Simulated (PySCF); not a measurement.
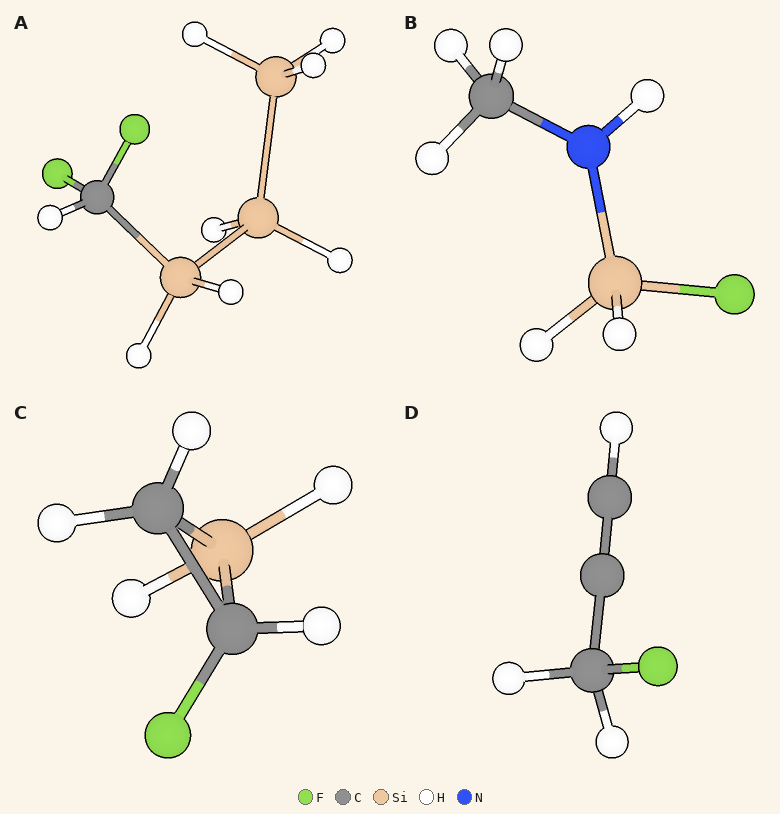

The picture comes from a calculation with PySCF.

**Which panel belongs to which SMILES?**
(1) FC(F)[SiH2][SiH2][SiH3]
(2) F[C@@H]1C[SiH2]1
(3) C#CCF
(4) CN[SiH2]F

A is (1), B is (4), C is (2), D is (3).

Run times: 4 timed runs behind this (inputs of 7 to 14 atoms) took 8.3 s to 1.7 min of wall time each, on one thread (processor not recorded).
